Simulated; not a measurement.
# Run report: SiN$_{3}$H$_{9}$O, molecular dynamics (part 1 of 5)

The run: molecular dynamics of SiN$_{3}$H$_{9}$O. Method and program: RKS PBE0/6-31G*.

It belongs to a series of runs on one base structure; here: dynamics from the highest image of the converged band. Figures and captions count atoms from 1; the log counts them from 0 in places.

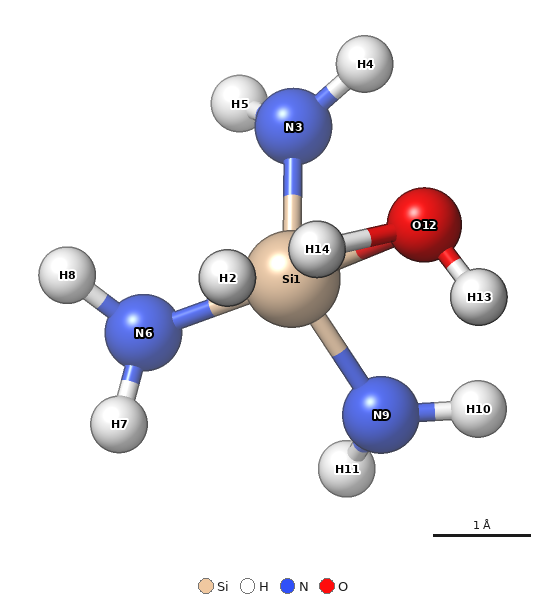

Figure 1. The structure as given in the input (ball-and-stick view, seen at a tilt; atoms are numbered from 1 in the order of the input).

The input
```yaml
crystal:
  periodic: [false, false, false]
  atoms:
    - { symbol: Si, position_ang: [0.107246, -0.292158, -0.145885] }
    - { symbol: H, position_ang: [-0.168675, 0.180415, 1.526254] }
    - { symbol: "N", position_ang: [1.721272, 0.035043, -0.592442] }
    - { symbol: H, position_ang: [2.473213, -0.599956, -0.376445] }
    - { symbol: H, position_ang: [1.934112, 0.715236, -1.305813] }
    - { symbol: "N", position_ang: [-0.658488, 1.189909, -0.692811] }
    - { symbol: H, position_ang: [-1.660262, 1.247441, -0.548496] }
    - { symbol: H, position_ang: [-0.240604, 2.044755, -0.343276] }
    - { symbol: "N", position_ang: [-1.064419, -1.399518, -0.781815] }
    - { symbol: H, position_ang: [-0.814158, -2.3698, -0.916306] }
    - { symbol: H, position_ang: [-1.600026, -1.061197, -1.57164] }
    - { symbol: O, position_ang: [0.783893, -1.684179, 1.025823] }
    - { symbol: H, position_ang: [0.131062, -2.394219, 1.122284] }
    - { symbol: H, position_ang: [0.277033, -0.698275, 1.633567] }
basis:
  gaussian: { orbitals: "6-31G*" }
hamiltonian:
  xc: pbe0
md:
  timestep: 0.5
  n_steps: 200
  ensemble: nve
  temperature: 100.0
  initial_velocities: maxwell_boltzmann
  seed: 8483
```

Run on 2 threads of AMD EPYC (Zen 5), 32 GiB of memory available, shared host.

Launch command:
```bash
dft run input.yaml --threads 2 --pin off --max-ram 3072MiB --backend cpu --events-out ev --progress --plain --runs-dir out
```

Log
```
Engine: dft, x86_64-unknown-linux-gnu
Functional definition: PBE0
  parameter a = 0.25
  parameter kappa = 0.804
  parameter beta = 0.06672455060314922
  exchange = (1 - a)*pbe_x(kappa = kappa, mu = beta*pi^2/3) + a*exact_x
  correlation = pbe_c(beta = beta)
1103 factors; integrals over basis functions are off by at most 4.8e-4 eV
mean field evaluation 1: about -14515.4417 eV, gradient 8.9e1 eV
mean field evaluation 2: about -14503.1624 eV, gradient 1.2e2 eV
mean field evaluation 4: about -14530.2832 eV, gradient 5.7e0 eV
mean field evaluation 8: about -14530.3698 eV, gradient 1.8e-1 eV
mean field evaluation 16: about -14530.3698 eV, gradient 4.6e-6 eV
mean field -14530.36983582 eV, -533.9812424278 hartree, gradient 4.7e-6 eV, S^2 0.000000; 0 other end points of the search recorded, 0 dependent functions left out
the calculation of the forces begins
reference -14530.36986003 eV, -533.9812433175 hartree; 26, 26 occupied and 71, 71 virtual orbitals, 1103 factors
md step     0: t =     0.00 fs  T =   100.0 K  F+E_penalty+E_count = -14530.36983582 eV  E_kin = 0.155112 eV  conserved = -14530.21472382 eV  (27 SCF iters)
these checks for a lower state are left out or cut short: starts, cluster_reference, orbital_swaps, neighbouring_geometries, increment
1103 factors; integrals over basis functions are off by at most 4.7e-4 eV
mean field -14530.36597091 eV, -533.9811003953 hartree, gradient 8.6e-6 eV, S^2 0.000000; 0 other end points of the search recorded, 0 dependent functions left out
the calculation of the forces begins
reference -14530.36599512 eV, -533.9811012847 hartree; 26, 26 occupied and 71, 71 virtual orbitals, 1103 factors
md step     1: t =     0.50 fs  T =    97.6 K  F+E_penalty+E_count = -14530.36597091 eV  E_kin = 0.151331 eV  conserved = -14530.21463982 eV  (30 SCF iters)
[... from here on the SCF iterations and repeated set-up lines of each step are left out, up to the last step ...]
md step     2: t =     1.00 fs  T =    91.1 K  F+E_penalty+E_count = -14530.35571709 eV  E_kin = 0.141298 eV  conserved = -14530.21441925 eV  (30 SCF iters)
md step     3: t =     1.50 fs  T =    82.7 K  F+E_penalty+E_count = -14530.34249533 eV  E_kin = 0.128332 eV  conserved = -14530.21416330 eV  (24 SCF iters)
md step     4: t =     2.00 fs  T =    75.0 K  F+E_penalty+E_count = -14530.33026513 eV  E_kin = 0.116273 eV  conserved = -14530.21399248 eV  (24 SCF iters)
md step     5: t =     2.50 fs  T =    69.4 K  F+E_penalty+E_count = -14530.32167493 eV  E_kin = 0.107696 eV  conserved = -14530.21397902 eV  (24 SCF iters)
md step     6: t =     3.00 fs  T =    66.3 K  F+E_penalty+E_count = -14530.31697784 eV  E_kin = 0.102877 eV  conserved = -14530.21410044 eV  (24 SCF iters)
md step     7: t =     3.50 fs  T =    64.5 K  F+E_penalty+E_count = -14530.31434843 eV  E_kin = 0.100085 eV  conserved = -14530.21426308 eV  (24 SCF iters)
md step     8: t =     4.00 fs  T =    62.5 K  F+E_penalty+E_count = -14530.31129682 eV  E_kin = 0.096933 eV  conserved = -14530.21436349 eV  (30 SCF iters)
md step     9: t =     4.50 fs  T =    59.3 K  F+E_penalty+E_count = -14530.30626209 eV  E_kin = 0.091919 eV  conserved = -14530.21434337 eV  (30 SCF iters)
md step    10: t =     5.00 fs  T =    55.0 K  F+E_penalty+E_count = -14530.29953776 eV  E_kin = 0.085329 eV  conserved = -14530.21420839 eV  (30 SCF iters)
md step    11: t =     5.50 fs  T =    51.1 K  F+E_penalty+E_count = -14530.29321000 eV  E_kin = 0.079195 eV  conserved = -14530.21401477 eV  (24 SCF iters)
md step    12: t =     6.00 fs  T =    49.3 K  F+E_penalty+E_count = -14530.29028664 eV  E_kin = 0.076444 eV  conserved = -14530.21384219 eV  (24 SCF iters)
md step    13: t =     6.50 fs  T =    51.4 K  F+E_penalty+E_count = -14530.29344901 eV  E_kin = 0.079687 eV  conserved = -14530.21376194 eV  (24 SCF iters)
md step    14: t =     7.00 fs  T =    58.1 K  F+E_penalty+E_count = -14530.30393291 eV  E_kin = 0.090124 eV  conserved = -14530.21380898 eV  (30 SCF iters)
md step    15: t =     7.50 fs  T =    69.0 K  F+E_penalty+E_count = -14530.32098767 eV  E_kin = 0.107023 eV  conserved = -14530.21396487 eV  (30 SCF iters)
md step    16: t =     8.00 fs  T =    82.5 K  F+E_penalty+E_count = -14530.34217359 eV  E_kin = 0.128012 eV  conserved = -14530.21416151 eV  (30 SCF iters)
md step    17: t =     8.50 fs  T =    96.8 K  F+E_penalty+E_count = -14530.36443569 eV  E_kin = 0.150129 eV  conserved = -14530.21430687 eV  (29 SCF iters)
md step    18: t =     9.00 fs  T =   110.4 K  F+E_penalty+E_count = -14530.38554282 eV  E_kin = 0.171217 eV  conserved = -14530.21432579 eV  (29 SCF iters)
md step    19: t =     9.50 fs  T =   123.2 K  F+E_penalty+E_count = -14530.40524603 eV  E_kin = 0.191044 eV  conserved = -14530.21420196 eV  (28 SCF iters)
md step    20: t =    10.00 fs  T =   136.4 K  F+E_penalty+E_count = -14530.42551527 eV  E_kin = 0.211516 eV  conserved = -14530.21399922 eV  (29 SCF iters)
md step    21: t =    10.50 fs  T =   152.0 K  F+E_penalty+E_count = -14530.44955150 eV  E_kin = 0.235709 eV  conserved = -14530.21384217 eV  (29 SCF iters)
md step    22: t =    11.00 fs  T =   171.5 K  F+E_penalty+E_count = -14530.47989873 eV  E_kin = 0.266044 eV  conserved = -14530.21385439 eV  (29 SCF iters)
md step    23: t =    11.50 fs  T =   195.0 K  F+E_penalty+E_count = -14530.51659372 eV  E_kin = 0.302505 eV  conserved = -14530.21408834 eV  (29 SCF iters)
md step    24: t =    12.00 fs  T =   220.4 K  F+E_penalty+E_count = -14530.55640745 eV  E_kin = 0.341916 eV  conserved = -14530.21449096 eV  (29 SCF iters)
md step    25: t =    12.50 fs  T =   244.2 K  F+E_penalty+E_count = -14530.59369747 eV  E_kin = 0.378781 eV  conserved = -14530.21491614 eV  (29 SCF iters)
md step    26: t =    13.00 fs  T =   262.7 K  F+E_penalty+E_count = -14530.62264683 eV  E_kin = 0.407474 eV  conserved = -14530.21517254 eV  (29 SCF iters)
md step    27: t =    13.50 fs  T =   274.0 K  F+E_penalty+E_count = -14530.64014332 eV  E_kin = 0.425053 eV  conserved = -14530.21508992 eV  (29 SCF iters)
md step    28: t =    14.00 fs  T =   279.5 K  F+E_penalty+E_count = -14530.64819357 eV  E_kin = 0.433565 eV  conserved = -14530.21462871 eV  (29 SCF iters)
md step    29: t =    14.50 fs  T =   283.8 K  F+E_penalty+E_count = -14530.65424568 eV  E_kin = 0.440253 eV  conserved = -14530.21399224 eV  (28 SCF iters)
md step    30: t =    15.00 fs  T =   292.9 K  F+E_penalty+E_count = -14530.66796086 eV  E_kin = 0.454370 eV  conserved = -14530.21359063 eV  (29 SCF iters)
md step    31: t =    15.50 fs  T =   310.4 K  F+E_penalty+E_count = -14530.69524216 eV  E_kin = 0.481492 eV  conserved = -14530.21374975 eV  (29 SCF iters)
md step    32: t =    16.00 fs  T =   334.8 K  F+E_penalty+E_count = -14530.73368141 eV  E_kin = 0.519273 eV  conserved = -14530.21440856 eV  (28 SCF iters)
md step    33: t =    16.50 fs  T =   360.0 K  F+E_penalty+E_count = -14530.77356131 eV  E_kin = 0.558402 eV  conserved = -14530.21515968 eV  (29 SCF iters)
md step    34: t =    17.00 fs  T =   379.2 K  F+E_penalty+E_count = -14530.80381238 eV  E_kin = 0.588226 eV  conserved = -14530.21558625 eV  (29 SCF iters)
md step    35: t =    17.50 fs  T =   388.6 K  F+E_penalty+E_count = -14530.81823222 eV  E_kin = 0.602715 eV  conserved = -14530.21551694 eV  (29 SCF iters)
md step    36: t =    18.00 fs  T =   388.8 K  F+E_penalty+E_count = -14530.81818809 eV  E_kin = 0.603150 eV  conserved = -14530.21503855 eV  (29 SCF iters)
md step    37: t =    18.50 fs  T =   384.9 K  F+E_penalty+E_count = -14530.81139235 eV  E_kin = 0.597007 eV  conserved = -14530.21438492 eV  (29 SCF iters)
md step    38: t =    19.00 fs  T =   383.3 K  F+E_penalty+E_count = -14530.80829508 eV  E_kin = 0.594470 eV  conserved = -14530.21382543 eV  (28 SCF iters)
md step    39: t =    19.50 fs  T =   389.6 K  F+E_penalty+E_count = -14530.81784119 eV  E_kin = 0.604267 eV  conserved = -14530.21357454 eV  (28 SCF iters)
md step    40: t =    20.00 fs  T =   406.4 K  F+E_penalty+E_count = -14530.84407381 eV  E_kin = 0.630351 eV  conserved = -14530.21372297 eV  (29 SCF iters)
md step    41: t =    20.50 fs  T =   432.2 K  F+E_penalty+E_count = -14530.88467241 eV  E_kin = 0.670454 eV  conserved = -14530.21421868 eV  (29 SCF iters)
md step    42: t =    21.00 fs  T =   462.2 K  F+E_penalty+E_count = -14530.93175186 eV  E_kin = 0.716853 eV  conserved = -14530.21489898 eV  (29 SCF iters)
md step    43: t =    21.50 fs  T =   489.3 K  F+E_penalty+E_count = -14530.97446532 eV  E_kin = 0.758929 eV  conserved = -14530.21553584 eV  (28 SCF iters)
md step    44: t =    22.00 fs  T =   507.3 K  F+E_penalty+E_count = -14531.00269859 eV  E_kin = 0.786830 eV  conserved = -14530.21586846 eV  (29 SCF iters)
md step    45: t =    22.50 fs  T =   512.9 K  F+E_penalty+E_count = -14531.01120084 eV  E_kin = 0.795528 eV  conserved = -14530.21567325 eV  (29 SCF iters)
md step    46: t =    23.00 fs  T =   508.0 K  F+E_penalty+E_count = -14531.00292327 eV  E_kin = 0.787998 eV  conserved = -14530.21492530 eV  (29 SCF iters)
md step    47: t =    23.50 fs  T =   499.7 K  F+E_penalty+E_count = -14530.98911122 eV  E_kin = 0.775140 eV  conserved = -14530.21397117 eV  (28 SCF iters)
md step    48: t =    24.00 fs  T =   496.7 K  F+E_penalty+E_count = -14530.98391754 eV  E_kin = 0.770498 eV  conserved = -14530.21341962 eV  (28 SCF iters)
md step    49: t =    24.50 fs  T =   504.0 K  F+E_penalty+E_count = -14530.99546541 eV  E_kin = 0.781811 eV  conserved = -14530.21365445 eV  (29 SCF iters)
md step    50: t =    25.00 fs  T =   519.5 K  F+E_penalty+E_count = -14531.02033065 eV  E_kin = 0.805876 eV  conserved = -14530.21445457 eV  (29 SCF iters)
md step    51: t =    25.50 fs  T =   536.0 K  F+E_penalty+E_count = -14531.04667003 eV  E_kin = 0.831450 eV  conserved = -14530.21521994 eV  (29 SCF iters)
md step    52: t =    26.00 fs  T =   546.4 K  F+E_penalty+E_count = -14531.06294987 eV  E_kin = 0.847455 eV  conserved = -14530.21549533 eV  (29 SCF iters)
md step    53: t =    26.50 fs  T =   547.8 K  F+E_penalty+E_count = -14531.06486842 eV  E_kin = 0.849652 eV  conserved = -14530.21521630 eV  (29 SCF iters)
md step    54: t =    27.00 fs  T =   542.8 K  F+E_penalty+E_count = -14531.05661458 eV  E_kin = 0.842009 eV  conserved = -14530.21460594 eV  (28 SCF iters)
md step    55: t =    27.50 fs  T =   537.4 K  F+E_penalty+E_count = -14531.04761645 eV  E_kin = 0.833635 eV  conserved = -14530.21398185 eV  (28 SCF iters)
md step    56: t =    28.00 fs  T =   537.7 K  F+E_penalty+E_count = -14531.04762965 eV  E_kin = 0.834018 eV  conserved = -14530.21361199 eV  (29 SCF iters)
md step    57: t =    28.50 fs  T =   547.3 K  F+E_penalty+E_count = -14531.06249903 eV  E_kin = 0.848868 eV  conserved = -14530.21363073 eV  (29 SCF iters)
md step    58: t =    29.00 fs  T =   566.0 K  F+E_penalty+E_count = -14531.09198301 eV  E_kin = 0.877964 eV  conserved = -14530.21401890 eV  (29 SCF iters)
md step    59: t =    29.50 fs  T =   590.1 K  F+E_penalty+E_count = -14531.12999972 eV  E_kin = 0.915356 eV  conserved = -14530.21464348 eV  (26 SCF iters)
md step    60: t =    30.00 fs  T =   613.4 K  F+E_penalty+E_count = -14531.16676125 eV  E_kin = 0.951455 eV  conserved = -14530.21530589 eV  (29 SCF iters)
md step    61: t =    30.50 fs  T =   629.4 K  F+E_penalty+E_count = -14531.19205634 eV  E_kin = 0.976297 eV  conserved = -14530.21575975 eV  (29 SCF iters)
md step    62: t =    31.00 fs  T =   634.1 K  F+E_penalty+E_count = -14531.19924029 eV  E_kin = 0.983494 eV  conserved = -14530.21574629 eV  (28 SCF iters)
md step    63: t =    31.50 fs  T =   627.9 K  F+E_penalty+E_count = -14531.18916047 eV  E_kin = 0.974023 eV  conserved = -14530.21513784 eV  (28 SCF iters)
md step    64: t =    32.00 fs  T =   617.3 K  F+E_penalty+E_count = -14531.17172047 eV  E_kin = 0.957551 eV  conserved = -14530.21416950 eV  (28 SCF iters)
md step    65: t =    32.50 fs  T =   611.5 K  F+E_penalty+E_count = -14531.16189516 eV  E_kin = 0.948433 eV  conserved = -14530.21346179 eV  (29 SCF iters)
md step    66: t =    33.00 fs  T =   616.9 K  F+E_penalty+E_count = -14531.17039376 eV  E_kin = 0.956838 eV  conserved = -14530.21355593 eV  (29 SCF iters)
md step    67: t =    33.50 fs  T =   632.8 K  F+E_penalty+E_count = -14531.19583596 eV  E_kin = 0.981480 eV  conserved = -14530.21435570 eV  (28 SCF iters)
md step    68: t =    34.00 fs  T =   651.8 K  F+E_penalty+E_count = -14531.22617070 eV  E_kin = 1.010958 eV  conserved = -14530.21521257 eV  (29 SCF iters)
md step    69: t =    34.50 fs  T =   665.7 K  F+E_penalty+E_count = -14531.24815675 eV  E_kin = 1.032611 eV  conserved = -14530.21554596 eV  (29 SCF iters)
md step    70: t =    35.00 fs  T =   671.1 K  F+E_penalty+E_count = -14531.25618140 eV  E_kin = 1.040938 eV  conserved = -14530.21524348 eV  (29 SCF iters)
md step    71: t =    35.50 fs  T =   670.3 K  F+E_penalty+E_count = -14531.25433110 eV  E_kin = 1.039746 eV  conserved = -14530.21458493 eV  (29 SCF iters)
md step    72: t =    36.00 fs  T =   669.5 K  F+E_penalty+E_count = -14531.25238886 eV  E_kin = 1.038417 eV  conserved = -14530.21397198 eV  (29 SCF iters)
md step    73: t =    36.50 fs  T =   674.4 K  F+E_penalty+E_count = -14531.25970625 eV  E_kin = 1.046006 eV  conserved = -14530.21370023 eV  (29 SCF iters)
md step    74: t =    37.00 fs  T =   687.7 K  F+E_penalty+E_count = -14531.28053113 eV  E_kin = 1.066680 eV  conserved = -14530.21385140 eV  (28 SCF iters)
md step    75: t =    37.50 fs  T =   708.0 K  F+E_penalty+E_count = -14531.31256646 eV  E_kin = 1.098246 eV  conserved = -14530.21432078 eV  (28 SCF iters)
md step    76: t =    38.00 fs  T =   730.8 K  F+E_penalty+E_count = -14531.34847426 eV  E_kin = 1.133555 eV  conserved = -14530.21491963 eV  (28 SCF iters)
md step    77: t =    38.50 fs  T =   750.0 K  F+E_penalty+E_count = -14531.37883945 eV  E_kin = 1.163385 eV  conserved = -14530.21545448 eV  (28 SCF iters)
md step    78: t =    39.00 fs  T =   760.5 K  F+E_penalty+E_count = -14531.39537394 eV  E_kin = 1.179638 eV  conserved = -14530.21573572 eV  (25 SCF iters)
md step    79: t =    39.50 fs  T =   759.7 K  F+E_penalty+E_count = -14531.39403356 eV  E_kin = 1.178446 eV  conserved = -14530.21558715 eV  (29 SCF iters)
md step    80: t =    40.00 fs  T =   749.6 K  F+E_penalty+E_count = -14531.37766179 eV  E_kin = 1.162705 eV  conserved = -14530.21495705 eV  (29 SCF iters)
md step    81: t =    40.50 fs  T =   736.5 K  F+E_penalty+E_count = -14531.35643295 eV  E_kin = 1.142341 eV  conserved = -14530.21409207 eV  (29 SCF iters)
md step    82: t =    41.00 fs  T =   728.7 K  F+E_penalty+E_count = -14531.34375142 eV  E_kin = 1.130227 eV  conserved = -14530.21352402 eV  (28 SCF iters)
md step    83: t =    41.50 fs  T =   731.4 K  F+E_penalty+E_count = -14531.34822145 eV  E_kin = 1.134544 eV  conserved = -14530.21367708 eV  (28 SCF iters)
md step    84: t =    42.00 fs  T =   743.4 K  F+E_penalty+E_count = -14531.36748799 eV  E_kin = 1.153052 eV  conserved = -14530.21443629 eV  (29 SCF iters)
md step    85: t =    42.50 fs  T =   757.3 K  F+E_penalty+E_count = -14531.38995135 eV  E_kin = 1.174715 eV  conserved = -14530.21523608 eV  (29 SCF iters)
md step    86: t =    43.00 fs  T =   765.6 K  F+E_penalty+E_count = -14531.40310349 eV  E_kin = 1.187537 eV  conserved = -14530.21556605 eV  (28 SCF iters)
md step    87: t =    43.50 fs  T =   764.6 K  F+E_penalty+E_count = -14531.40132177 eV  E_kin = 1.186014 eV  conserved = -14530.21530755 eV  (29 SCF iters)
md step    88: t =    44.00 fs  T =   756.4 K  F+E_penalty+E_count = -14531.38798539 eV  E_kin = 1.173294 eV  conserved = -14530.21469146 eV  (29 SCF iters)
md step    89: t =    44.50 fs  T =   746.6 K  F+E_penalty+E_count = -14531.37218277 eV  E_kin = 1.158101 eV  conserved = -14530.21408140 eV  (29 SCF iters)
md step    90: t =    45.00 fs  T =   741.0 K  F+E_penalty+E_count = -14531.36319624 eV  E_kin = 1.149433 eV  conserved = -14530.21376299 eV  (29 SCF iters)
md step    91: t =    45.50 fs  T =   742.8 K  F+E_penalty+E_count = -14531.36601428 eV  E_kin = 1.152181 eV  conserved = -14530.21383305 eV  (28 SCF iters)
md step    92: t =    46.00 fs  T =   751.4 K  F+E_penalty+E_count = -14531.37969191 eV  E_kin = 1.165483 eV  conserved = -14530.21420881 eV  (28 SCF iters)
md step    93: t =    46.50 fs  T =   763.2 K  F+E_penalty+E_count = -14531.39849027 eV  E_kin = 1.183765 eV  conserved = -14530.21472507 eV  (29 SCF iters)
md step    94: t =    47.00 fs  T =   773.1 K  F+E_penalty+E_count = -14531.41444225 eV  E_kin = 1.199232 eV  conserved = -14530.21521019 eV  (28 SCF iters)
md step    95: t =    47.50 fs  T =   776.6 K  F+E_penalty+E_count = -14531.42016930 eV  E_kin = 1.204672 eV  conserved = -14530.21549729 eV  (29 SCF iters)
md step    96: t =    48.00 fs  T =   771.2 K  F+E_penalty+E_count = -14531.41164366 eV  E_kin = 1.196224 eV  conserved = -14530.21541922 eV  (28 SCF iters)
md step    97: t =    48.50 fs  T =   758.1 K  F+E_penalty+E_count = -14531.39074416 eV  E_kin = 1.175857 eV  conserved = -14530.21488750 eV  (28 SCF iters)
md step    98: t =    49.00 fs  T =   742.8 K  F+E_penalty+E_count = -14531.36630053 eV  E_kin = 1.152239 eV  conserved = -14530.21406182 eV  (29 SCF iters)
md step    99: t =    49.50 fs  T =   733.6 K  F+E_penalty+E_count = -14531.35126078 eV  E_kin = 1.137846 eV  conserved = -14530.21341452 eV  (29 SCF iters)
md step   100: t =    50.00 fs  T =   736.2 K  F+E_penalty+E_count = -14531.35543679 eV  E_kin = 1.141995 eV  conserved = -14530.21344163 eV  (29 SCF iters)
md step   101: t =    50.50 fs  T =   750.5 K  F+E_penalty+E_count = -14531.37826210 eV  E_kin = 1.164075 eV  conserved = -14530.21418714 eV  (29 SCF iters)
md step   102: t =    51.00 fs  T =   769.2 K  F+E_penalty+E_count = -14531.40826104 eV  E_kin = 1.193110 eV  conserved = -14530.21515117 eV  (29 SCF iters)
md step   103: t =    51.50 fs  T =   783.1 K  F+E_penalty+E_count = -14531.43044610 eV  E_kin = 1.214722 eV  conserved = -14530.21572401 eV  (29 SCF iters)
md step   104: t =    52.00 fs  T =   786.4 K  F+E_penalty+E_count = -14531.43550413 eV  E_kin = 1.219871 eV  conserved = -14530.21563360 eV  (29 SCF iters)
md step   105: t =    52.50 fs  T =   779.5 K  F+E_penalty+E_count = -14531.42416131 eV  E_kin = 1.209129 eV  conserved = -14530.21503229 eV  (29 SCF iters)
md step   106: t =    53.00 fs  T =   767.7 K  F+E_penalty+E_count = -14531.40512794 eV  E_kin = 1.190817 eV  conserved = -14530.21431053 eV  (29 SCF iters)
md step   107: t =    53.50 fs  T =   757.8 K  F+E_penalty+E_count = -14531.38924020 eV  E_kin = 1.175397 eV  conserved = -14530.21384315 eV  (29 SCF iters)
md step   108: t =    54.00 fs  T =   754.2 K  F+E_penalty+E_count = -14531.38370330 eV  E_kin = 1.169906 eV  conserved = -14530.21379702 eV  (29 SCF iters)
md step   109: t =    54.50 fs  T =   757.7 K  F+E_penalty+E_count = -14531.38938791 eV  E_kin = 1.175284 eV  conserved = -14530.21410381 eV  (28 SCF iters)
```

The PBE0/6-31G* dynamics run behind this (14 atoms in its input) took 4.4 min (wall time) on 2 threads of AMD EPYC 9R45 (Zen 5). The machine was shared with other jobs. The program was a development build.
